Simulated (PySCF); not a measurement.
# C$_{8}$H$_{18}$Si: what the fields show

```xyz
27

C     4.3074   -1.4186   -0.0285
C     3.2368   -1.2028    0.7120
C     2.2549   -0.0975    0.4920
C     0.8502   -0.6504    0.2400
Si   -0.4657    0.7198    0.0707
C     0.0013    1.9033   -1.3433
C    -2.1769   -0.0706   -0.2678
C    -3.2512    0.9970   -0.4546
C    -2.5857   -1.0255    0.8509
H     4.5586   -0.7782   -0.8586
H     4.9822   -2.2360    0.1624
H     3.0056   -1.8637    1.5386
H     2.2307    0.5408    1.3794
H     2.5701    0.5144   -0.3540
H     0.8776   -1.2720   -0.6571
H     0.5861   -1.3125    1.0659
H    -0.5315    1.4784    1.3364
H    -0.7056    2.7229   -1.4226
H     0.0224    1.3916   -2.3014
H     0.9828    2.3363   -1.1795
H    -2.1265   -0.6516   -1.1952
H    -4.2232    0.5385   -0.6348
H    -3.0169    1.6392   -1.2997
H    -3.3300    1.6188    0.4343
H    -2.6394   -0.4982    1.8007
H    -1.8691   -1.8369    0.9494
H    -3.5648   -1.4600    0.6502
```

Geometry: GFN2-xTB.

Method: PySCF 2.14.0, PBE0/pcSseg-1, SCF density, gas phase, non-relativistic.

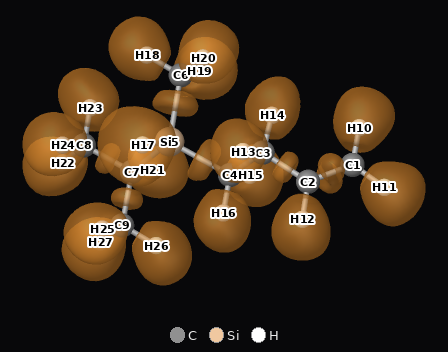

Figure 1. Isosurface of the electron localisation function at 0.8 (orange), seen at a tilt. Core shells and regions of very low density are left out.

> Describe the localisation domains.

At this value the surface marks out five regions between bonded C–C atoms (shared pairs), three regions between bonded C–Si atoms (shared pairs) and 18 regions around hydrogen nuclei.


C–C (1.32 Å): the ELF peaks at about 0.90 between the atoms; a multiple bond. C–Si (1.90 Å): the ELF peaks at about 0.95 between the atoms; localised, covalent bonding.

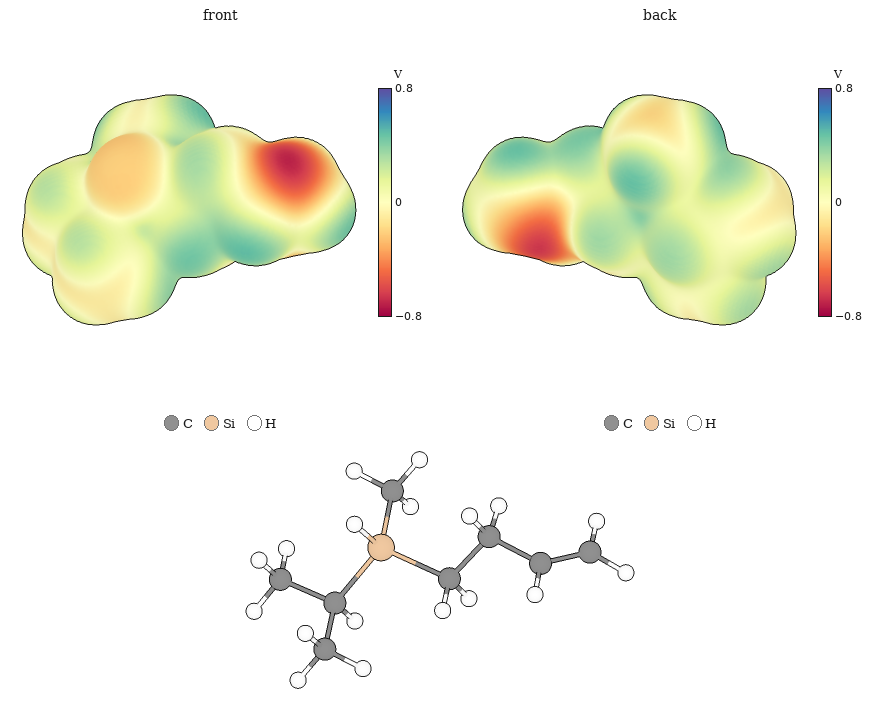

Figure 2. The molecular electrostatic potential painted on the density surface at 0.001 e/bohr³, seen from the front and from behind; the colour scale runs from red (negative) to blue (positive). The bare structure is drawn below in the same view.

> Describe the electrostatic potential map.

The most negative region (about −0.7 V) lies over the π face of C1 and C2, the most positive (about +0.5 V) over the H atoms.

> How polar is the molecule by this calculation?

Its dipole moment is 0.51 D.

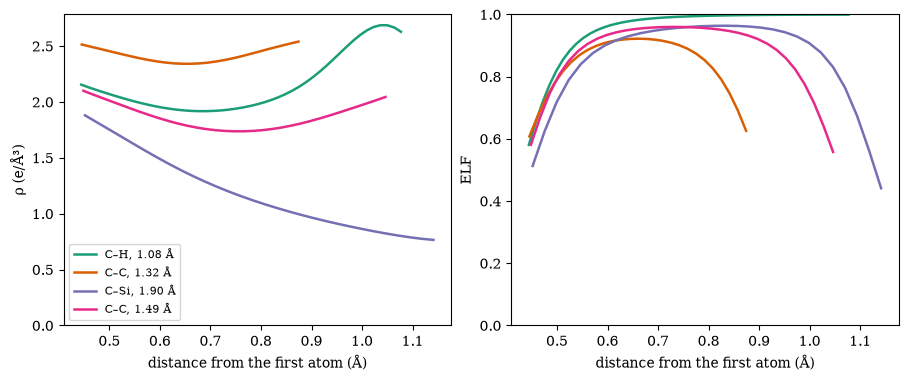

Figure 3. Total electron density and ELF along straight lines between neighbouring atoms. The curves leave out the atomic cores.

> Compare the contacts.

C–H (1.08 Å): ρ is about 2 e/Å³ halfway; the ELF climbs to about 1 towards the hydrogen, as it does in any bond to H; a covalent bond by its length.
C–C (1.32 Å): ρ is about 2.3 e/Å³ halfway; the ELF peaks at about 0.90 between the atoms: a short, multiple covalent bond.
C–Si (1.90 Å): ρ at the midpoint is about 0.91 e/Å³; the ELF peaks at about 0.95 between the atoms (localised, covalent bonding).
C–C (1.49 Å): the density is about 1.7 e/Å³ at the midpoint; the ELF peaks at about 0.95 between the atoms (a covalent bond).

The PBE0/pcSseg-1 NMR shielding run behind this (27 atoms in its input) took 2.2 min (wall time) on one thread of Arm Neoverse N1, with a peak memory of 1.2 GiB. The host was shared with other jobs.
